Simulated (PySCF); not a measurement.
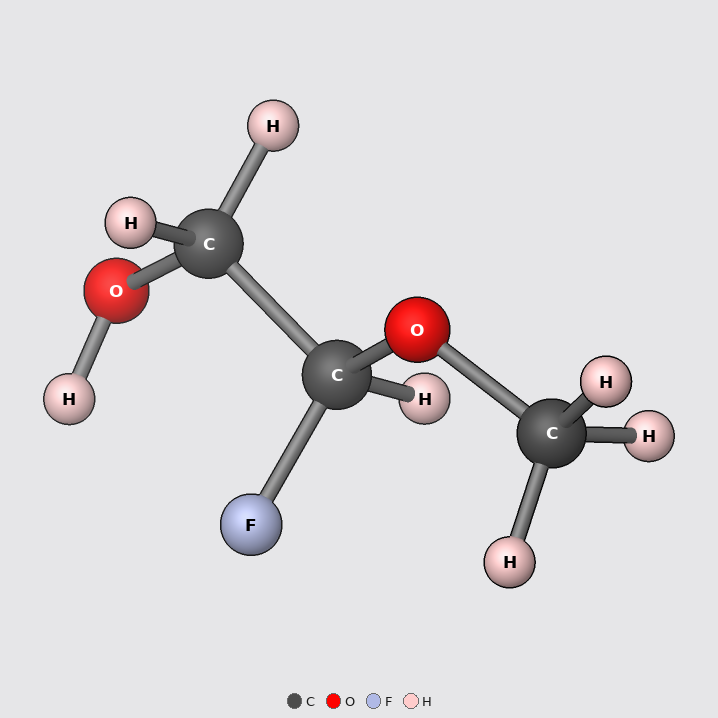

Ball-and-stick drawing of a structure. Every bond is drawn as one stick, whatever its order.

The geometry was computed by an optimisation with PBE0-D3(BJ)/def2-SVP. No frequency run is at hand to confirm it as a minimum.

Q: Give the formula.

A: C₃H₇FO₂, 13 atoms: 3 carbon, 7 hydrogen, 1 fluorine and 2 oxygen.

Q: Describe its rings.

A: It has no ring.

Q: Name functional groups in it.

A: Among them: alcohol, ether, C–F bond.

The PBE0-D3(BJ)/def2-SVP geometry optimisation behind this (13 atoms in its input) took 17 s of wall time on one thread (processor not recorded).
